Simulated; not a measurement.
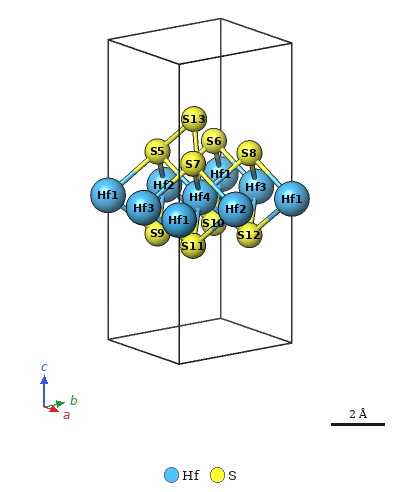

The structure (ball-and-stick view of the cell of the calculation, with the vacuum cut short, seen slightly off an axis; atoms are numbered from 1 in the order of the input).

## Single-point calculation of Hf4S9 (part 1 of 2)

The run: single-point calculation of Hf4S9 (slab, 13 atoms in the cell). Method and program: DFT, PBE, dispersion d3bj, plane waves, PAW, PAW set soft_1, spin-polarised.

Figures and captions count atoms from 1; the log counts them from 0 in places.

Input file:
```yaml
crystal:
  lattice:
    - [7.0257871855, 0.0, 0.0]
    - [-3.5128935927, 6.0845101842, 0.0]
    - [0.0, 0.0, 18.6400026982]
  atoms:
    - { symbol: Hf, position: [0.0, 0.0, 0.2988197716] }
    - { symbol: Hf, position: [0.0, 0.5, 0.2988197716] }
    - { symbol: Hf, position: [0.5, 0.0, 0.2988197716] }
    - { symbol: Hf, position: [0.5, 0.5, 0.2988197716] }
    - { symbol: S, position: [0.1666666667, 0.3333333333, 0.3830472996] }
    - { symbol: S, position: [0.1666666667, 0.8333333333, 0.3830472996] }
    - { symbol: S, position: [0.6666666667, 0.3333333333, 0.3830472996] }
    - { symbol: S, position: [0.6666666667, 0.8333333333, 0.3830472996] }
    - { symbol: S, position: [0.1666666667, 0.3333333333, 0.2145922436] }
    - { symbol: S, position: [0.1666666667, 0.8333333333, 0.2145922436] }
    - { symbol: S, position: [0.6666666667, 0.3333333333, 0.2145922436] }
    - { symbol: S, position: [0.6666666667, 0.8333333333, 0.2145922436] }
    - { symbol: S, position: [0.4166666667, 0.5, 0.454788052], spin: 2.0 }
basis:
  ecutrho_ratio: 8
kpoints:
  mp_grid: { grid: [6, 6, 1] }
hamiltonian:
  xc: pbe
  pseudopotentials: { kind: paw, paw: { folder: soft_1 } }
  dispersion: d3bj
scf:
  occupations: { method: tetrahedron_uncorrected }
output:
  forces: true
  eigenvalues: true
magnetization:
  spin_polarized: true
efield:
  axis: 3
  dipole_correction: true
  ramp_width: 0.04
```

Run as:
```bash
dft run input.yaml --threads 2 --pin off --max-ram 6144MiB --backend cpu --events-out ev --progress --plain --runs-dir out
```

The program's output:
```
band count auto-derived: 97 (N_el = 158.0; filled up to band 79; 96 by the electrons, moments and atoms)
Engine: dft, x86_64-unknown-linux-gnu
Pseudopotentials: kind: paw
Pseudopotential: Hf, paw, valence charge 26, recommended cutoff 420 eV (normal), [file]
Pseudopotential: S, paw, valence charge 6, recommended cutoff 420 eV (normal), [file]
Functional definition: PBE
  parameter kappa = 0.804
  parameter beta = 0.06672455060314922
  exchange = pbe_x(kappa = kappa, mu = beta*pi^2/3)
  correlation = pbe_c(beta = beta)
Crystal: 13 atoms, lattice volume = 796.832 Å³
Basis set: ecut = 420 eV, 15537 PW (Γ), exchange–correlation on 144×144×360 points (8 copies of the dense FFT grid, shifted against one another)
Bands: 97, of which v1, the nominal top of the filled ones, is band 79 counted from 1 (78 counted from 0)
Symmetry: 1 space group operations
k-points: 20 of 36 (time reversal used)
Non-local potential: Hf, projectors of the file, l = 0: 3, l = 1: 2, l = 2: 2, l = 3: 3
Non-local potential: S, projectors of the file, l = 0: 2, l = 1: 2, l = 2: 1
PAW form: soft (Blöchl's): semilocal exchange-correlation on the pseudo side does not see the compensation charge
PAW one-centre angular grid: Hf, 590 points (default); XC on 64 Gauss nodes
PAW one-centre angular grid: S, 110 points (default); XC on 64 Gauss nodes
Initial density: superposition of atomic densities (neutral atoms: chi_scale 0, normalization atom)
Starting moments: Σ|m| = 2 μB on 1 of 13 sites
Initial wavefunctions: pseudopotential atomic-orbital guess
Functional: x = pbe(κ = 0.804, μ = 0.2195149727645171), c = pbe(β = 0.06672455060314922)
SCF iter   1: F=—  HF=-71027.877202 eV  |F-HF|=—  |Δ(HF+E_count)|=         —  Δρ=1.73e-2 (↑1.73e-2 ↓1.49e-2)  dr2=1.29e1  dr2_m=3.57e-1  M=0.350 μB ∫|m|=1.154 μB  β_m=0.30  ethr=3.10e-3  p=-0.000 e·Å  D=-2.44e-7 V/Å  ΔV_dip=0.00 eV  dr2_dipole=6.57e-1  V_vac-E_F(+/−)=6.22/6.22 eV  ⟨swp⟩=8.0  Hψ=17752  notcnv=0  defer=85
efield: sawtooth ramp at fractional position 0.8147 (placed from the atoms, in the widest stretch of the axis that holds none; the zero of the levels goes with the place), width 0.0400; the density the first Hamiltonian is built on has a dipole p = -0.000 e·Å; the dipole correction subtracts the counter field D = -2.44e-7 V/Å, which shifts the + side's vacuum level by +0.00 eV against the − side's; the planar-averaged density in the ramp window peaks in size at 4.0e-7 e/Å³
preconditioner: auto → none  [metal: no gap  n_scr=126 (ndim 8)  ℏωp=14.8 eV  f_vac=0.629  sad-step TF]
SCF iter   2: F=—  HF=-71026.051310 eV  |F-HF|=—  |Δ(HF+E_count)|=    1.83e0  Δρ=1.19e-2 (↑1.19e-2 ↓1.07e-2)  dr2=5.43e0  dr2_m=2.42e-1  M=0.159 μB ∫|m|=0.987 μB  β_m=0.30  ethr=3.10e-3  p=-0.000 e·Å  D=-2.03e-6 V/Å  ΔV_dip=0.00 eV  dr2_dipole=3.28e-1  V_vac-E_F(+/−)=6.33/6.33 eV  ⟨swp⟩=3.1  Hψ=7105  notcnv=0  defer=524  κ⁻¹=1.0e0(r=1)
SCF iter   3: F=—  HF=-71024.941767 eV  |F-HF|=—  |Δ(HF+E_count)|=    1.11e0  Δρ=7.92e-3 (↑5.25e-3 ↓7.92e-3)  dr2=1.47e0  dr2_m=1.98e-1  M=0.000 μB ∫|m|=0.641 μB  β_m=0.30  ethr=3.10e-3  p=0.192 e·Å  D=4.37e-2 V/Å  ΔV_dip=-0.81 eV  dr2_dipole=2.74e-1  V_vac-E_F(+/−)=5.59/6.40 eV  ⟨swp⟩=3.1  Hψ=6341  notcnv=0  defer=524  κ⁻¹=7.1e-2(r=2)
SCF iter   4: F=—  HF=-71024.998034 eV  |F-HF|=—  |Δ(HF+E_count)|=   5.63e-2  Δρ=5.10e-3 (↑5.10e-3 ↓3.84e-3)  dr2=9.65e-1  dr2_m=8.41e-2  M=0.064 μB ∫|m|=0.737 μB  β_m=0.30  ethr=9.30e-4  p=-0.008 e·Å  D=-1.82e-3 V/Å  ΔV_dip=0.03 eV  dr2_dipole=2.97e-1  V_vac-E_F(+/−)=5.97/5.94 eV  ⟨swp⟩=3.0  Hψ=5040  notcnv=0  defer=524  κ⁻¹=1.8e-2(r=3)
SCF iter   5: F=—  HF=-71024.975208 eV  |F-HF|=—  |Δ(HF+E_count)|=   2.28e-2  Δρ=3.89e-3 (↑3.12e-3 ↓3.89e-3)  dr2=1.23e-1  dr2_m=6.39e-2  M=0.000 μB ∫|m|=0.555 μB  β_m=0.30  ethr=6.11e-4  p=0.133 e·Å  D=3.01e-2 V/Å  ΔV_dip=-0.56 eV  dr2_dipole=1.11e-2  V_vac-E_F(+/−)=5.63/6.19 eV  ⟨swp⟩=2.9  Hψ=4283  notcnv=0  defer=524  κ⁻¹=3.8e-3(r=4)
SCF iter   6: F=—  HF=-71025.009750 eV  |F-HF|=—  |Δ(HF+E_count)|=   3.45e-2  Δρ=2.38e-3 (↑2.38e-3 ↓2.35e-3)  dr2=1.23e-2  dr2_m=3.72e-2  M=0.000 μB ∫|m|=0.495 μB  β_m=0.30  ethr=7.81e-5  p=0.135 e·Å  D=3.07e-2 V/Å  ΔV_dip=-0.57 eV  dr2_dipole=5.15e-4  V_vac-E_F(+/−)=5.52/6.09 eV  ⟨swp⟩=2.8  Hψ=6715  notcnv=0  defer=521  κ⁻¹=1.5e-3(r=5)
SCF iter   7: F=—  HF=-71025.032625 eV  |F-HF|=—  |Δ(HF+E_count)|=   2.29e-2  Δρ=1.87e-3 (↑1.87e-3 ↓1.72e-3)  dr2=2.20e-3  dr2_m=2.30e-2  M=0.000 μB ∫|m|=0.428 μB  β_m=0.30  ethr=7.81e-6  p=0.145 e·Å  D=3.29e-2 V/Å  ΔV_dip=-0.61 eV  dr2_dipole=4.54e-5  V_vac-E_F(+/−)=5.47/6.09 eV  ⟨swp⟩=3.0  Hψ=6477  notcnv=0  defer=521  κ⁻¹=9.2e-5(r=6)
SCF iter   8: F=—  HF=-71025.045355 eV  |F-HF|=—  |Δ(HF+E_count)|=   1.27e-2  Δρ=1.46e-3 (↑1.39e-3 ↓1.46e-3)  dr2=1.05e-3  dr2_m=1.46e-2  M=0.000 μB ∫|m|=0.368 μB  β_m=0.30  ethr=1.39e-6  p=0.144 e·Å  D=3.26e-2 V/Å  ΔV_dip=-0.61 eV  dr2_dipole=1.07e-4  V_vac-E_F(+/−)=5.48/6.09 eV  ⟨swp⟩=3.5  Hψ=6534  notcnv=0  defer=521  κ⁻¹=4.6e-5(r=7)
SCF iter   9: F=—  HF=-71025.053273 eV  |F-HF|=—  |Δ(HF+E_count)|=   7.92e-3  Δρ=1.13e-3 (↑1.12e-3 ↓1.13e-3)  dr2=3.00e-4  dr2_m=9.18e-3  M=0.000 μB ∫|m|=0.321 μB  β_m=0.30  ethr=6.64e-7  p=0.142 e·Å  D=3.22e-2 V/Å  ΔV_dip=-0.60 eV  dr2_dipole=4.63e-5  V_vac-E_F(+/−)=5.50/6.10 eV  ⟨swp⟩=3.5  Hψ=6381  notcnv=0  defer=521
Mixer restart at iter 9: flushing history
spin-set hold released at iteration 9 (site moments contracting): the magnetisation degrees of freedom join the quasi-Newton model from the next iteration; the mixer history was flushed
SCF iter  10: F=—  HF=-71025.058360 eV  |F-HF|=—  |Δ(HF+E_count)|=   5.09e-3  Δρ=9.33e-4 (↑9.33e-4 ↓8.63e-4)  dr2=1.03e-3  dr2_m=5.84e-3  M=0.000 μB ∫|m|=0.281 μB  β_m=0.30  ethr=1.90e-7  p=0.136 e·Å  D=3.08e-2 V/Å  ΔV_dip=-0.57 eV  dr2_dipole=3.06e-4  V_vac-E_F(+/−)=5.51/6.09 eV  ⟨swp⟩=4.0  Hψ=7398  notcnv=0  defer=521  κ⁻¹=1.0e0(r=1)
SCF iter  11: F=—  HF=-71025.062194 eV  |F-HF|=—  |Δ(HF+E_count)|=   3.83e-3  Δρ=8.91e-4 (↑6.21e-4 ↓8.91e-4)  dr2=1.00e-2  dr2_m=4.06e-3  M=0.000 μB ∫|m|=0.243 μB  β_m=0.30  ethr=1.90e-7  p=0.150 e·Å  D=3.41e-2 V/Å  ΔV_dip=-0.64 eV  dr2_dipole=3.20e-3  V_vac-E_F(+/−)=5.49/6.13 eV  ⟨swp⟩=4.5  Hψ=7965  notcnv=0  defer=521  κ⁻¹=2.5e-2(r=2)
SCF iter  12: F=—  HF=-71025.067696 eV  |F-HF|=—  |Δ(HF+E_count)|=   5.50e-3  Δρ=2.60e-4 (↑2.60e-4 ↓1.64e-4)  dr2=7.54e-4  dr2_m=3.08e-4  M=0.000 μB ∫|m|=0.127 μB  β_m=0.30  ethr=1.90e-7  p=0.138 e·Å  D=3.12e-2 V/Å  ΔV_dip=-0.58 eV  dr2_dipole=1.24e-5  V_vac-E_F(+/−)=5.54/6.12 eV  ⟨swp⟩=5.0  Hψ=10104  notcnv=0  defer=521  κ⁻¹=6.9e-3(r=3)
SCF iter  13: F=—  HF=-71025.068002 eV  |F-HF|=—  |Δ(HF+E_count)|=   3.06e-4  Δρ=1.66e-4 (↑1.66e-4 ↓1.58e-4)  dr2=2.56e-5  dr2_m=1.86e-4  M=0.000 μB ∫|m|=0.104 μB  β_m=0.30  ethr=1.90e-7  p=0.137 e·Å  D=3.11e-2 V/Å  ΔV_dip=-0.58 eV  dr2_dipole=3.41e-6  V_vac-E_F(+/−)=5.54/6.12 eV  ⟨swp⟩=3.5  Hψ=6344  notcnv=0  defer=521  κ⁻¹=1.4e-4(r=4)
SCF iter  14: F=—  HF=-71025.068332 eV  |F-HF|=—  |Δ(HF+E_count)|=   3.30e-4  Δρ=8.77e-5 (↑7.10e-5 ↓8.77e-5)  dr2=8.42e-5  dr2_m=4.31e-5  M=0.000 μB ∫|m|=0.053 μB  β_m=0.30  ethr=1.62e-8  p=0.139 e·Å  D=3.15e-2 V/Å  ΔV_dip=-0.59 eV  dr2_dipole=1.58e-5  V_vac-E_F(+/−)=5.54/6.13 eV  ⟨swp⟩=4.5  Hψ=11123  notcnv=0  defer=521  κ⁻¹=6.4e-5(r=5)
SCF iter  15: F=—  HF=-71025.068449 eV  |F-HF|=—  |Δ(HF+E_count)|=   1.17e-4  Δρ=5.60e-5 (↑4.94e-5 ↓5.60e-5)  dr2=8.45e-6  dr2_m=1.96e-5  M=0.000 μB ∫|m|=0.035 μB  β_m=0.30  ethr=1.62e-8  p=0.138 e·Å  D=3.14e-2 V/Å  ΔV_dip=-0.59 eV  dr2_dipole=1.27e-6  V_vac-E_F(+/−)=5.54/6.13 eV  ⟨swp⟩=3.8  Hψ=8070  notcnv=0  defer=521  κ⁻¹=3.0e-5(r=6)
SCF iter  16: F=—  HF=-71025.068525 eV  |F-HF|=—  |Δ(HF+E_count)|=   7.61e-5  Δρ=3.28e-5 (↑3.28e-5 ↓2.75e-5)  dr2=2.03e-5  dr2_m=5.69e-6  M=0.000 μB ∫|m|=0.017 μB  β_m=0.30  ethr=5.35e-9  p=0.138 e·Å  D=3.12e-2 V/Å  ΔV_dip=-0.58 eV  dr2_dipole=3.27e-6  V_vac-E_F(+/−)=5.54/6.13 eV  ⟨swp⟩=4.0  Hψ=9630  notcnv=0  defer=521  κ⁻¹=1.2e-5(r=7)
SCF iter  17: F=—  HF=-71025.068538 eV  |F-HF|=—  |Δ(HF+E_count)|=   1.26e-5  Δρ=1.97e-5 (↑1.97e-5 ↓1.92e-5)  dr2=3.50e-7  dr2_m=2.70e-6  M=0.000 μB ∫|m|=0.010 μB  β_m=0.30  ethr=5.35e-9  p=0.138 e·Å  D=3.13e-2 V/Å  ΔV_dip=-0.58 eV  dr2_dipole=1.42e-8  V_vac-E_F(+/−)=5.54/6.13 eV  ⟨swp⟩=3.4  Hψ=6534  notcnv=0  defer=521  κ⁻¹=1.2e-5(r=8)
SCF iter  18: F=—  HF=-71025.068546 eV  |F-HF|=—  |Δ(HF+E_count)|=   8.10e-6  Δρ=1.08e-5 (↑1.08e-5 ↓1.01e-5)  dr2=1.11e-7  dr2_m=7.77e-7  M=0.000 μB ∫|m|=0.005 μB  β_m=0.30  ethr=2.21e-10  p=0.138 e·Å  D=3.13e-2 V/Å  ΔV_dip=-0.58 eV  dr2_dipole=5.24e-10  V_vac-E_F(+/−)=5.54/6.13 eV  ⟨swp⟩=4.5  Hψ=10736  notcnv=0  defer=521  κ⁻¹=6.4e-6(r=8)
SCF iter  19: F=—  HF=-71025.068548 eV  |F-HF|=—  |Δ(HF+E_count)|=   2.52e-6  Δρ=5.07e-6 (↑4.70e-6 ↓5.07e-6)  dr2=4.12e-8  dr2_m=1.65e-7  M=0.000 μB ∫|m|=0.002 μB  β_m=0.30  ethr=6.33e-11  p=0.138 e·Å  D=3.13e-2 V/Å  ΔV_dip=-0.58 eV  dr2_dipole=2.37e-10  V_vac-E_F(+/−)=5.54/6.13 eV  ⟨swp⟩=13.3  Hψ=22607  notcnv=0  κ⁻¹=4.8e-6(r=8)
iter 20 did not close the SCF: its close was put off for a magnetic moment that had not settled (scf_convergence_deferred on its scf_iter line)
SCF iter  20: F=-71025.068549 eV  HF=-71025.068549 eV  |F-HF|=1.48e-7  |Δ(HF+E_count)|=   4.48e-7  Δρ=3.18e-6 (↑3.08e-6 ↓3.18e-6)  dr2=1.46e-8  dr2_m=6.90e-8  M=0.000 μB ∫|m|=0.002 μB  β_m=0.30  ethr=2.61e-11  p=0.138 e·Å  D=3.13e-2 V/Å  ΔV_dip=-0.58 eV  dr2_dipole=1.34e-12  V_vac-E_F(+/−)=5.54/6.13 eV  ⟨swp⟩=5.0  Hψ=14372  notcnv=0  κ⁻¹=5.2e-5(r=8)
iter 21 did not close the SCF: its close was put off for a magnetic moment that had not settled (scf_convergence_deferred on its scf_iter line)
SCF iter  21: F=-71025.068549 eV  HF=-71025.068549 eV  |F-HF|=5.52e-8  |Δ(HF+E_count)|=   1.97e-7  Δρ=1.97e-6 (↑1.94e-6 ↓1.97e-6)  dr2=5.83e-9  dr2_m=2.72e-8  M=0.000 μB ∫|m|=0.001 μB  β_m=0.30  ethr=9.26e-12  p=0.138 e·Å  D=3.13e-2 V/Å  ΔV_dip=-0.58 eV  dr2_dipole=1.05e-9  V_vac-E_F(+/−)=5.54/6.13 eV  ⟨swp⟩=2.0  Hψ=16443  notcnv=0  κ⁻¹=4.9e-5(r=8)
iter 22 did not close the SCF: its close was put off for a magnetic moment that had not settled (scf_convergence_deferred on its scf_iter line)
SCF iter  22: F=-71025.068549 eV  HF=-71025.068549 eV  |F-HF|=1.50e-8  |Δ(HF+E_count)|=   8.28e-8  Δρ=1.18e-6 (↑1.18e-6 ↓1.13e-6)  dr2=4.66e-9  dr2_m=9.20e-9  M=0.000 μB ∫|m|=0.001 μB  β_m=0.30  ethr=3.69e-12  p=0.138 e·Å  D=3.13e-2 V/Å  ΔV_dip=-0.58 eV  dr2_dipole=7.00e-10  V_vac-E_F(+/−)=5.54/6.13 eV  ⟨swp⟩=2.0  Hψ=15533  notcnv=0  κ⁻¹=4.9e-5(r=8)
iter 23 did not close the SCF: its close was put off for a magnetic moment that had not settled (scf_convergence_deferred on its scf_iter line)
SCF iter  23: F=-71025.068549 eV  HF=-71025.068549 eV  |F-HF|=3.51e-9  |Δ(HF+E_count)|=   2.11e-8  Δρ=7.82e-7 (↑7.82e-7 ↓7.72e-7)  dr2=4.15e-9  dr2_m=4.23e-9  M=0.000 μB ∫|m|=0.000 μB  β_m=0.30  ethr=2.95e-12  p=0.138 e·Å  D=3.13e-2 V/Å  ΔV_dip=-0.58 eV  dr2_dipole=1.35e-9  V_vac-E_F(+/−)=5.54/6.13 eV  ⟨swp⟩=1.0  Hψ=12081  notcnv=0  κ⁻¹=3.7e-5(r=8)
iter 24 did not close the SCF: its close was put off for a magnetic moment that had not settled (scf_convergence_deferred on its scf_iter line)
SCF iter  24: F=-71025.068549 eV  HF=-71025.068549 eV  |F-HF|=1.96e-9  |Δ(HF+E_count)|=   1.25e-8  Δρ=4.14e-7 (↑3.98e-7 ↓4.14e-7)  dr2=2.22e-10  dr2_m=1.18e-9  M=0.000 μB ∫|m|=0.000 μB  β_m=0.30  ethr=2.63e-12  p=0.138 e·Å  D=3.13e-2 V/Å  ΔV_dip=-0.58 eV  dr2_dipole=1.00e-11  V_vac-E_F(+/−)=5.54/6.13 eV  ⟨swp⟩=1.0  Hψ=12002  notcnv=0  κ⁻¹=3.5e-5(r=8)
iter 25 did not close the SCF: its close was put off for a magnetic moment that had not settled (scf_convergence_deferred on its scf_iter line)
SCF iter  25: F=-71025.068549 eV  HF=-71025.068549 eV  |F-HF|=9.02e-10  |Δ(HF+E_count)|=   2.26e-9  Δρ=2.82e-7 (↑2.67e-7 ↓2.82e-7)  dr2=8.22e-11  dr2_m=5.31e-10  M=0.000 μB ∫|m|=0.000 μB  β_m=0.30  ethr=1.00e-12  p=0.138 e·Å  D=3.13e-2 V/Å  ΔV_dip=-0.58 eV  dr2_dipole=6.28e-12  V_vac-E_F(+/−)=5.54/6.13 eV  ⟨swp⟩=1.0  Hψ=11045  notcnv=0  κ⁻¹=1.1e-4(r=8)
iter 26 did not close the SCF: its close was put off for a magnetic moment that had not settled (scf_convergence_deferred on its scf_iter line)
SCF iter  26: F=-71025.068549 eV  HF=-71025.068549 eV  |F-HF|=1.75e-10  |Δ(HF+E_count)|=   1.12e-9  Δρ=1.72e-7 (↑1.55e-7 ↓1.72e-7)  dr2=3.78e-11  dr2_m=1.92e-10  M=0.000 μB ∫|m|=0.000 μB  β_m=0.30  ethr=1.00e-12  p=0.138 e·Å  D=3.13e-2 V/Å  ΔV_dip=-0.58 eV  dr2_dipole=1.59e-12  V_vac-E_F(+/−)=5.54/6.13 eV  ⟨swp⟩=1.0  Hψ=10304  notcnv=0  κ⁻¹=1.6e-4(r=8)
SCF iter  27: F=-71025.068549 eV  HF=-71025.068549 eV  |F-HF|=1.46e-11  |Δ(HF+E_count)|=  4.66e-10  Δρ=1.03e-7 (↑1.03e-7 ↓9.29e-8)  dr2=1.46e-11  dr2_m=6.85e-11  M=0.000 μB ∫|m|=0.000 μB  ethr=1.00e-12  p=0.138 e·Å  D=3.13e-2 V/Å  ΔV_dip=-0.58 eV  dr2_dipole=4.68e-13  V_vac-E_F(+/−)=5.54/6.13 eV  ⟨swp⟩=1.0  Hψ=10118  notcnv=0
SCF 1 converged in 27 iterations: F = -71025.068549 eV  dr2 = 1.46e-11
  greatest PAW one-centre occupation: 0.999 electrons in one spin orbital (limit 2), on the Hf atom at site 1 (counted from 0), in its partial waves of l = 0
```

Cost: the run behind this (13 atoms in its input) took 2.1 min on 2 threads of AMD EPYC 9R45 (Zen 5), with a peak memory of 3.1 GiB. The host was shared, and the program was a development build.
